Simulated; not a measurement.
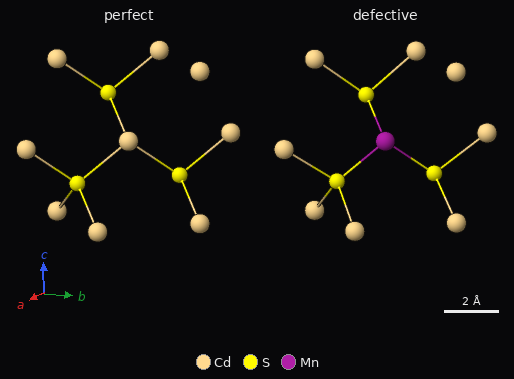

Left: perfect CdS. Right: the same region with one point defect, after relaxing the atoms in a supercell of 64 sites. The picture is a ball-and-stick view of the atoms within 4.6 Å of one point, in a slice 4.2 Å thick across the line of sight, seen slightly off an axis.

Method: DFT, PBEsol, PAW, plane waves. (plane-wave cutoff 420 eV; k-point mesh 1 × 1 × 1; mesh shifted by (0.25, 0.25, 0.25); collinear spin) Fermi-Dirac smearing of 0.01 eV. The axes drawn are those of the host's conventional cell.

**Which defect is it?**

A cadmium atom is replaced by manganese.

The charge state of the cell is 0.

**How does the lattice respond?**

In the host the Cd atom has 4 S at 2.52 Å; the Mn atom ends with 4 S at 2.39 Å. Of the host's atoms, a sulfur atom moves furthest from its site, by 0.16 Å. The cell's net moment is 5.00 μB.

Cost: the run behind this (64 atoms in its input, 2 SCF iterations) took 6.3 s (wall time) on one NVIDIA GB200 GPU, with 8 threads of Arm Neoverse V2. The machine was shared, and the program was a development build.
